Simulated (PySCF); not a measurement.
# C₂H₈AlNO: core binding energies at several levels of theory

How much do the core binding energies of C₂H₈AlNO (`C[NH][AlH][O]C`) depend on the level of theory, and what does each level cost?

Programs: PySCF 2.14.0, with density-fitted response routines of our own. Each step states its level of theory. These are calculated values for one molecule in the gas phase, unless marked as measured. Atoms are numbered from 0 throughout.

## Step 1: The starting structure

13 atoms, charge 0, multiplicity 1; geometry from: GFN2-xTB. The atoms were then displaced at random by about 0.01 Å, so the start is not that level's minimum.

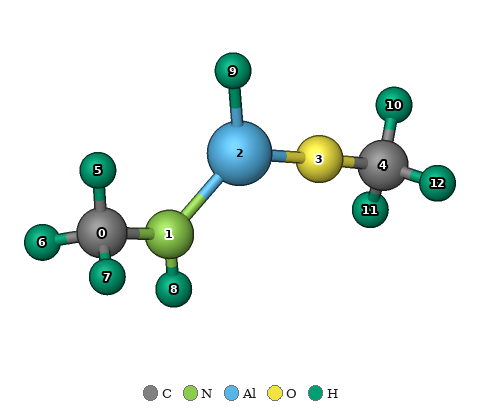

As it starts; carbon grey, nitrogen green, aluminium blue, oxygen yellow, hydrogen teal, atoms numbered.

## Step 2: Relaxing the molecule at PBE0-D3(BJ)/def2-SVP

What the job is given:

```
{"job": {"xc": "PBE0", "basis": "def2-SVP", "d3": "d3bj", "grid": 1, "shake": 0.01, "kind": "geom"}, "charge": 0, "multiplicity": 1}
C     -2.652840    -0.412770    -0.483470
N     -1.227480    -0.499340    -0.520270
Al    -0.073280     0.507840     0.381220
O      1.616690     0.349020     0.310020
C      2.968600     0.198030     0.238130
H     -2.950030     0.433430     0.178780
H     -3.073900    -0.170510    -1.478700
H     -3.125200    -1.300140    -0.122150
H     -0.933280    -1.236890    -1.122060
H     -0.545820     1.604580     1.322400
H      3.442200     1.177060     0.369580
H      3.269670    -0.222880    -0.706410
H      3.290480    -0.444310     1.038850
```

Launch:

```
> OMP_NUM_THREADS=1 python probes_run.py task.json out
```

This one command runs all jobs of the session in turn.

What it wrote:

```text
step   0  E = -452.89662291  max force = 0.035195
step   1  E = -452.90277564  max force = 0.003504
step   2  E = -452.90285144  max force = 0.001990
step   3  E = -452.90301126  max force = 0.000466
step   4  E = -452.90301586  max force = 0.000401
optimisation converged
```

Run time: 21 s. Hardware: 1 thread of Arm Neoverse V2, shared host; peak memory 0.46 GiB.

Step by step:

```csv
step,energy from step 0 (eV),largest force component (eV/Å)
0,0.0000,1.8098
1,-0.1674,0.1802
2,-0.1695,0.1023
3,-0.1738,0.0240
4,-0.1740,0.0206
```

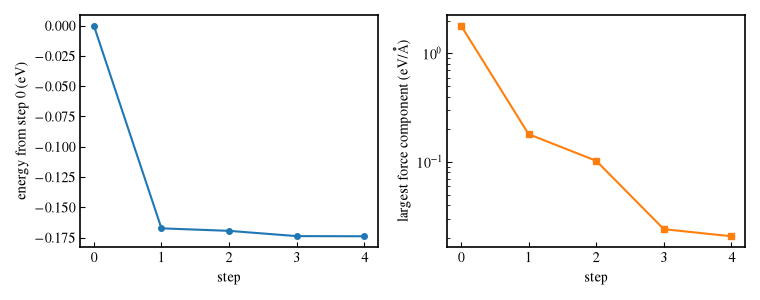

Energy and force, step by step.

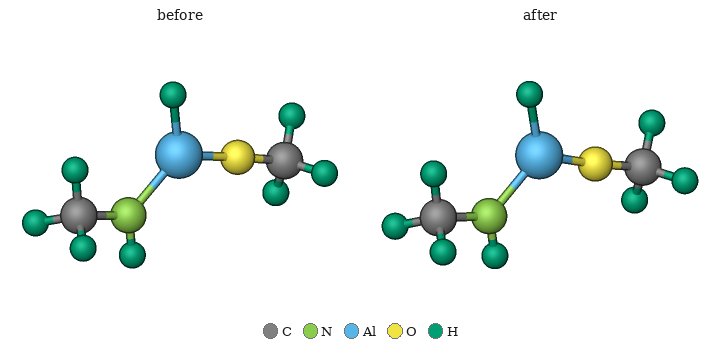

The geometry before (left) and after (right).

Distances of close pairs at the start and the end, largest changes first:

```csv
bond,before (Å),after (Å),change (Å)
Al2–H9,1.521,1.580,+0.059
C0–H7,1.068,1.107,+0.038
C4–H12,1.076,1.106,+0.030
C4–H11,1.077,1.106,+0.029
Al2–O3,1.699,1.674,-0.025
N1–H8,0.996,1.015,+0.019
C0–N1,1.428,1.443,+0.014
C0–H5,1.115,1.102,-0.013
```

The final coordinates are the input of the step that follows.

```csv
at the end point,value
point group (found at 0.08 Å tolerance),C1
"rotational constants (GHz, main isotopes)","16.704, 1.563, 1.456"
dipole moment (D),1.15
```

## Step 3: X-ray photoelectron lines: SCAN, X2C

What the job is given:

```
{"job": {"kind": "xps"}, "charge": 0, "multiplicity": 1}
C     -2.639573    -0.374674    -0.480254
N     -1.198617    -0.445260    -0.483553
Al    -0.065671     0.566551     0.431934
O      1.578198     0.298862     0.268355
C      2.940388     0.147693     0.210250
H     -2.978794     0.434940     0.186312
H     -3.064134    -0.159927    -1.479205
H     -3.117884    -1.303923    -0.116742
H     -0.848686    -1.180634    -1.089500
H     -0.636999     1.695121     1.378204
H      3.466680     1.114018     0.324083
H      3.261198    -0.290218    -0.753600
H      3.309474    -0.520793     1.010564
```

Method: delta-SCF UKS SCAN, pcX-2 on the ionised atom, pcseg-1 elsewhere, spin-free X2C.

What it wrote:

```text
ground state, core basis on atom 0 (C), 145 functions
  cycle   1  E = -453.70429432  |g| = 8.37e-01
  cycle   2  E = -453.26878965  |g| = 1.64e+00
  cycle   3  E = -453.84544699  |g| = 1.60e-01
  cycle   4  E = -453.84898660  |g| = 9.98e-02
  cycle   5  E = -453.85117021  |g| = 2.56e-02
  cycle   6  E = -453.85132446  |g| = 8.08e-03
  cycle   7  E = -453.85134009  |g| = 1.50e-03
  cycle   8  E = -453.85133778  |g| = 4.28e-04
  E(ground) = -453.89421098 Eh
hole in C 1s of atom 0
  cycle   1  E = -442.59019370  |g| = 1.50e+00
  cycle   2  E = -440.01110285  |g| = 2.55e+00
  cycle   3  E = -442.77811241  |g| = 8.67e-01
  cycle   4  E = -443.07006962  |g| = 4.31e-01
  cycle   5  E = -443.13892794  |g| = 1.02e-01
  cycle   6  E = -443.14292937  |g| = 2.56e-02
  cycle   7  E = -443.14323417  |g| = 1.04e-02
  cycle   8  E = -443.14329774  |g| = 4.22e-03
  cycle   9  E = -443.14330851  |g| = 2.65e-03
  cycle  10  E = -443.14331278  |g| = 1.38e-03
  cycle  11  E = -443.14331507  |g| = 3.58e-04
  E(ion) = -443.18516668 Eh   <S^2> = 0.7709   hole on atom = 1.000   binding energy = 291.408 eV
ground state, core basis on atom 1 (N), 145 functions
  cycle   1  E = -453.86671873  |g| = 7.41e-02
  cycle   2  E = -453.86666174  |g| = 2.65e-02
  cycle   3  E = -453.86656651  |g| = 3.43e-02
  cycle   4  E = -453.86680674  |g| = 5.30e-03
  cycle   5  E = -453.86681441  |g| = 7.63e-04
  cycle   6  E = -453.86681471  |g| = 2.39e-04
  E(ground) = -453.90830981 Eh
hole in N 1s of atom 1
  cycle   1  E = -438.31267212  |g| = 1.87e+00
  cycle   2  E = -437.52527194  |g| = 2.15e+00
  cycle   3  E = -438.93984970  |g| = 4.77e-01
  cycle   4  E = -438.93954493  |g| = 4.62e-01
  cycle   5  E = -439.02347481  |g| = 7.68e-02
  cycle   6  E = -439.02572741  |g| = 1.35e-02
  cycle   7  E = -439.02580328  |g| = 6.38e-03
  cycle   8  E = -439.02582482  |g| = 1.24e-03
  cycle   9  E = -439.02582631  |g| = 4.43e-04
  E(ion) = -439.06628106 Eh   <S^2> = 0.7649   hole on atom = 1.000   binding energy = 403.872 eV
ground state, core basis on atom 2 (Al), 156 functions
  cycle   1  E = -453.92888980  |g| = 2.42e-01
  cycle   2  E = -453.92897954  |g| = 5.02e-02
  cycle   3  E = -453.92893868  |g| = 4.19e-02
  cycle   4  E = -453.92921362  |g| = 1.56e-02
  cycle   5  E = -453.92926506  |g| = 1.75e-03
  cycle   6  E = -453.92926634  |g| = 3.18e-04
  E(ground) = -453.93623279 Eh
hole in Al 1s of atom 2
  cycle   1  E = -395.36309681  |g| = 3.97e+00
  cycle   2  E = -395.49497530  |g| = 2.02e+00
  cycle   3  E = -395.99312304  |g| = 8.17e-01
  cycle   4  E = -396.26700136  |g| = 4.28e-01
  cycle   5  E = -396.34515148  |g| = 1.28e-01
  cycle   6  E = -396.35157895  |g| = 7.41e-02
  cycle   7  E = -396.35373499  |g| = 2.98e-02
  cycle   8  E = -396.35408424  |g| = 7.02e-03
  cycle   9  E = -396.35410795  |g| = 1.30e-03
  cycle  10  E = -396.35410874  |g| = 3.68e-04
  E(ion) = -396.36402607 Eh   <S^2> = 0.7524   hole on atom = 1.000   binding energy = 1566.620 eV
hole in Al 2p of atom 2
  cycle   1  E = -450.69895661  |g| = 1.07e+00
  cycle   2  E = -450.60097891  |g| = 9.77e-01
  cycle   3  E = -450.88077347  |g| = 4.05e-01
  cycle   4  E = -450.96328685  |g| = 1.20e-01
  cycle   5  E = -450.96835417  |g| = 5.30e-02
  cycle   6  E = -450.96923235  |g| = 3.50e-02
  cycle   7  E = -450.96979912  |g| = 1.00e-02
  cycle   8  E = -450.96984122  |g| = 3.11e-03
  cycle   9  E = -450.96984891  |g| = 1.12e-03
  cycle  10  E = -450.96985331  |g| = 7.47e-04
  cycle  11  E = -450.96985540  |g| = 1.99e-04
  E(ion) = -450.98370308 Eh   <S^2> = 0.7589   hole on atom = 1.003   binding energy = 80.342 eV
  2p3/2 = 79.952 eV   2p1/2 = 80.468 eV
ground state, core basis on atom 3 (O), 145 functions
  cycle   1  E = -453.88564391  |g| = 1.00e-01
  cycle   2  E = -453.88463897  |g| = 8.58e-02
  cycle   3  E = -453.88526218  |g| = 6.29e-02
  cycle   4  E = -453.88597565  |g| = 1.76e-03
  cycle   5  E = -453.88597389  |g| = 6.18e-04
  cycle   6  E = -453.88597707  |g| = 2.48e-04
  E(ground) = -453.92548731 Eh
hole in O 1s of atom 3
  cycle   1  E = -433.31249377  |g| = 2.23e+00
  cycle   2  E = -432.12579859  |g| = 2.41e+00
  cycle   3  E = -433.86319329  |g| = 7.69e-01
  cycle   4  E = -434.02383179  |g| = 4.83e-01
  cycle   5  E = -434.12224425  |g| = 1.74e-01
  cycle   6  E = -434.13698601  |g| = 4.56e-02
  cycle   7  E = -434.13783138  |g| = 8.03e-03
  cycle   8  E = -434.13786836  |g| = 2.31e-03
  cycle   9  E = -434.13787114  |g| = 1.14e-03
  cycle  10  E = -434.13787232  |g| = 4.58e-04
  E(ion) = -434.17875319 Eh   <S^2> = 0.7615   hole on atom = 1.000   binding energy = 537.336 eV
ground state, core basis on atom 4 (C), 145 functions
  cycle   1  E = -453.85082185  |g| = 9.12e-02
  cycle   2  E = -453.84821070  |g| = 1.38e-01
  cycle   3  E = -453.85169658  |g| = 2.13e-02
  cycle   4  E = -453.85177378  |g| = 6.99e-03
  cycle   5  E = -453.85178367  |g| = 1.57e-03
  cycle   6  E = -453.85178344  |g| = 1.73e-04
  E(ground) = -453.89464426 Eh
hole in C 1s of atom 4
  cycle   1  E = -442.56625336  |g| = 1.49e+00
  cycle   2  E = -439.84567625  |g| = 2.43e+00
  cycle   3  E = -442.52986573  |g| = 1.12e+00
  cycle   4  E = -443.04734770  |g| = 4.03e-01
  cycle   5  E = -443.10168591  |g| = 1.58e-01
  cycle   6  E = -443.10736886  |g| = 8.68e-02
  cycle   7  E = -443.11075940  |g| = 1.86e-02
  cycle   8  E = -443.11093734  |g| = 4.94e-03
  cycle   9  E = -443.11095277  |g| = 1.83e-03
  cycle  10  E = -443.11095478  |g| = 1.06e-03
  cycle  11  E = -443.11095643  |g| = 3.21e-04
  E(ion) = -443.15337184 Eh   <S^2> = 0.7697   hole on atom = 1.000   binding energy = 292.285 eV
```

Run time: 33 s. Hardware: 1 thread of Arm Neoverse V2, shared host; peak memory 0.54 GiB.

Binding energies by hole, beside the orbital energy of the ground state; the difference holds orbital relaxation and, for a density functional, its self-interaction error:

```csv
hole,stands for,environment,ΔSCF (eV; 2p as the shell's mean),−ε (eV),⟨S²⟩
C1s on C0,C0,methyl carbon bonded to N,291.41,274.1,0.771
N1s on N1,N1,"nitrogen bonded to C, Al, H",403.87,385.1,0.765
Al1s on Al2,Al2,"aluminium bonded to N, O, H",1566.62,1517.6,0.752
Al2p on Al2,Al2,"aluminium bonded to N, O, H",80.12,70.1,0.759
O1s on O3,O3,"oxygen bonded to C, Al",537.34,515.8,0.762
C1s on C4,C4,methyl carbon bonded to O,292.28,274.7,0.770
```

With the spin-orbit splitting: Al2 2p3/2 79.95, 2p1/2 80.47 eV. The table gives each 2p level as the mean over the whole 2p shell (two parts 2p3/2, one part 2p1/2), which differs a little from the single hole in the log.

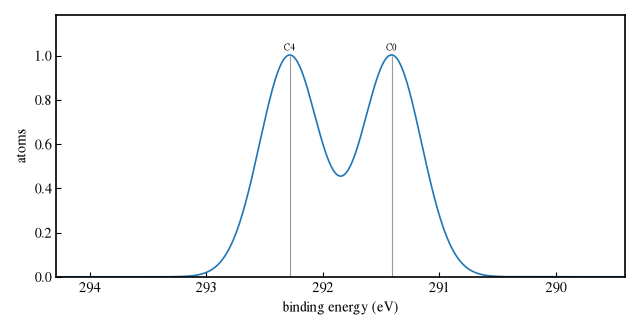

The C1s photoelectron lines, weighted by the number of atoms. Lines are broadened to a width of 0.60 eV (Gaussian).

## Step 4: Core holes by ΔSCF: B3LYP, X2C

Settings changed since step 3:

```diff
@@ -1,2 +1,2 @@
-{"job": {"kind": "xps"}, "charge": 0, "multiplicity": 1}
+{"job": {"kind": "xps", "xc": "B3LYP"}, "charge": 0, "multiplicity": 1}
 C     -2.639573    -0.374674    -0.480254
```

With the program's defaults for keys left out, this is: delta-SCF UKS B3LYP, pcX-2 on the ionised atom, pcseg-1 elsewhere, spin-free X2C.

What it wrote:

```text
ground state, core basis on atom 0 (C), 145 functions
  cycle   1  E = -453.86410658  |g| = 8.15e-01
  cycle   2  E = -453.54538143  |g| = 1.49e+00
  cycle   3  E = -453.99595964  |g| = 1.10e-01
  cycle   4  E = -453.99719341  |g| = 8.04e-02
  cycle   5  E = -453.99859082  |g| = 1.51e-02
  cycle   6  E = -453.99863739  |g| = 4.71e-03
  cycle   7  E = -453.99864257  |g| = 4.95e-04
  E(ground) = -453.99881804 Eh
hole in C 1s of atom 0
  cycle   1  E = -442.74052829  |g| = 1.51e+00
  cycle   2  E = -441.90606082  |g| = 1.92e+00
  cycle   3  E = -443.21543657  |g| = 4.06e-01
  cycle   4  E = -443.23763406  |g| = 3.56e-01
  cycle   5  E = -443.28546569  |g| = 5.24e-02
  cycle   6  E = -443.28649960  |g| = 1.62e-02
  cycle   7  E = -443.28659999  |g| = 5.01e-03
  cycle   8  E = -443.28661293  |g| = 1.36e-03
  cycle   9  E = -443.28661460  |g| = 7.71e-04
  cycle  10  E = -443.28661435  |g| = 2.61e-04
  E(ion) = -443.28679977 Eh   <S^2> = 0.7603   hole on atom = 1.000   binding energy = 291.489 eV
ground state, core basis on atom 1 (N), 145 functions
  cycle   1  E = -454.01288072  |g| = 5.37e-02
  cycle   2  E = -454.01280527  |g| = 2.76e-02
  cycle   3  E = -454.01279940  |g| = 2.79e-02
  cycle   4  E = -454.01295691  |g| = 2.27e-03
  cycle   5  E = -454.01295985  |g| = 5.78e-04
  cycle   6  E = -454.01295971  |g| = 1.20e-04
  E(ground) = -454.01288751 Eh
hole in N 1s of atom 1
  cycle   1  E = -438.46799011  |g| = 1.88e+00
  cycle   2  E = -437.94579013  |g| = 2.04e+00
  cycle   3  E = -439.13989897  |g| = 3.13e-01
  cycle   4  E = -439.15748243  |g| = 2.02e-01
  cycle   5  E = -439.17271839  |g| = 4.16e-02
  cycle   6  E = -439.17334798  |g| = 6.86e-03
  cycle   7  E = -439.17337019  |g| = 2.33e-03
  cycle   8  E = -439.17337302  |g| = 5.81e-04
  cycle   9  E = -439.17337365  |g| = 1.90e-04
  E(ion) = -439.17339398 Eh   <S^2> = 0.7588   hole on atom = 1.000   binding energy = 403.803 eV
ground state, core basis on atom 2 (Al), 156 functions
  cycle   1  E = -454.04994593  |g| = 1.40e-01
  cycle   2  E = -454.05008114  |g| = 3.87e-02
  cycle   3  E = -454.05014960  |g| = 2.37e-02
  cycle   4  E = -454.05022690  |g| = 9.78e-03
  cycle   5  E = -454.05024540  |g| = 1.10e-03
  cycle   6  E = -454.05024641  |g| = 1.20e-04
  E(ground) = -454.05023870 Eh
hole in Al 1s of atom 2
  cycle   1  E = -395.51100536  |g| = 4.02e+00
  cycle   2  E = -395.81309037  |g| = 1.93e+00
  cycle   3  E = -396.26835576  |g| = 7.14e-01
  cycle   4  E = -396.44470182  |g| = 3.99e-01
  cycle   5  E = -396.51354432  |g| = 8.63e-02
  cycle   6  E = -396.51655158  |g| = 4.20e-02
  cycle   7  E = -396.51720971  |g| = 1.37e-02
  cycle   8  E = -396.51728422  |g| = 2.92e-03
  cycle   9  E = -396.51728823  |g| = 3.16e-04
  E(ion) = -396.51725179 Eh   <S^2> = 0.7520   hole on atom = 1.000   binding energy = 1565.552 eV
hole in Al 2p of atom 2
  cycle   1  E = -450.82760538  |g| = 1.08e+00
  cycle   2  E = -450.83937292  |g| = 8.71e-01
  cycle   3  E = -451.04770361  |g| = 3.15e-01
  cycle   4  E = -451.09276716  |g| = 8.97e-02
  cycle   5  E = -451.09581116  |g| = 3.15e-02
  cycle   6  E = -451.09621510  |g| = 1.44e-02
  cycle   7  E = -451.09630593  |g| = 3.23e-03
  cycle   8  E = -451.09631085  |g| = 8.40e-04
  cycle   9  E = -451.09631221  |g| = 3.09e-04
  E(ion) = -451.09627453 Eh   <S^2> = 0.7546   hole on atom = 1.003   binding energy = 80.381 eV
  2p3/2 = 80.125 eV   2p1/2 = 80.567 eV
ground state, core basis on atom 3 (O), 145 functions
  cycle   1  E = -454.03118379  |g| = 6.80e-02
  cycle   2  E = -454.03097115  |g| = 4.33e-02
  cycle   3  E = -454.03104648  |g| = 3.88e-02
  cycle   4  E = -454.03132553  |g| = 1.39e-03
  cycle   5  E = -454.03132662  |g| = 2.82e-04
  E(ground) = -454.03093063 Eh
hole in O 1s of atom 3
  cycle   1  E = -433.47196142  |g| = 2.24e+00
  cycle   2  E = -433.17418727  |g| = 2.14e+00
  cycle   3  E = -434.26050480  |g| = 3.20e-01
  cycle   4  E = -434.26699011  |g| = 2.33e-01
  cycle   5  E = -434.29240476  |g| = 3.64e-02
  cycle   6  E = -434.29294163  |g| = 7.34e-03
  cycle   7  E = -434.29296663  |g| = 1.96e-03
  cycle   8  E = -434.29296734  |g| = 4.31e-04
  E(ion) = -434.29233676 Eh   <S^2> = 0.7565   hole on atom = 1.000   binding energy = 537.114 eV
ground state, core basis on atom 4 (C), 145 functions
  cycle   1  E = -453.99871832  |g| = 6.34e-02
  cycle   2  E = -453.99798777  |g| = 8.06e-02
  cycle   3  E = -453.99909698  |g| = 1.60e-02
  cycle   4  E = -453.99913726  |g| = 6.21e-03
  cycle   5  E = -453.99914683  |g| = 7.52e-04
  cycle   6  E = -453.99914692  |g| = 2.75e-04
  E(ground) = -453.99921083 Eh
hole in C 1s of atom 4
  cycle   1  E = -442.71584794  |g| = 1.50e+00
  cycle   2  E = -440.09444274  |g| = 2.42e+00
  cycle   3  E = -442.78042807  |g| = 1.03e+00
  cycle   4  E = -443.20301158  |g| = 3.60e-01
  cycle   5  E = -443.24933450  |g| = 1.21e-01
  cycle   6  E = -443.25336522  |g| = 6.15e-02
  cycle   7  E = -443.25491783  |g| = 1.51e-02
  cycle   8  E = -443.25502770  |g| = 2.76e-03
  cycle   9  E = -443.25503197  |g| = 1.08e-03
  cycle  10  E = -443.25503361  |g| = 4.75e-04
  E(ion) = -443.25506762 Eh   <S^2> = 0.7603   hole on atom = 1.000   binding energy = 292.363 eV
```

It took 40 s on 1 thread of Arm Neoverse V2, shared host; peak memory 0.63 GiB.

The holes in one table. −ε is the ground-state orbital energy:

```csv
hole,stands for,environment,ΔSCF (eV; 2p as the shell's mean),−ε (eV),⟨S²⟩
C1s on C0,C0,methyl carbon bonded to N,291.49,277.5,0.760
N1s on N1,N1,"nitrogen bonded to C, Al, H",403.80,388.9,0.759
Al1s on Al2,Al2,"aluminium bonded to N, O, H",1565.55,1526.7,0.752
Al2p on Al2,Al2,"aluminium bonded to N, O, H",80.27,72.3,0.755
O1s on O3,O3,"oxygen bonded to C, Al",537.11,520.1,0.757
C1s on C4,C4,methyl carbon bonded to O,292.36,278.1,0.760
```

With the spin-orbit splitting: Al2 2p3/2 80.12, 2p1/2 80.57 eV. The table gives each 2p level as the mean over the whole 2p shell (two parts 2p3/2, one part 2p1/2), which differs a little from the single hole in the log.

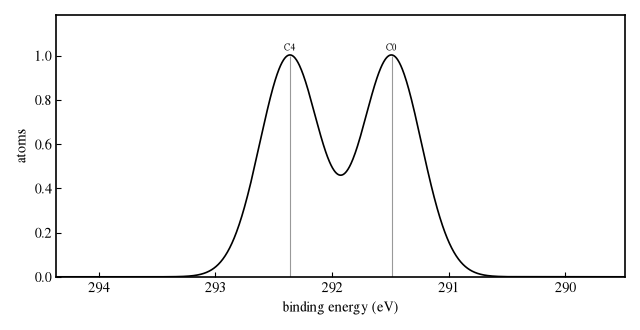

The C1s photoelectron lines, weighted by the number of atoms. Lines are broadened to a width of 0.60 eV (Gaussian).

[end of part 1 of 4]
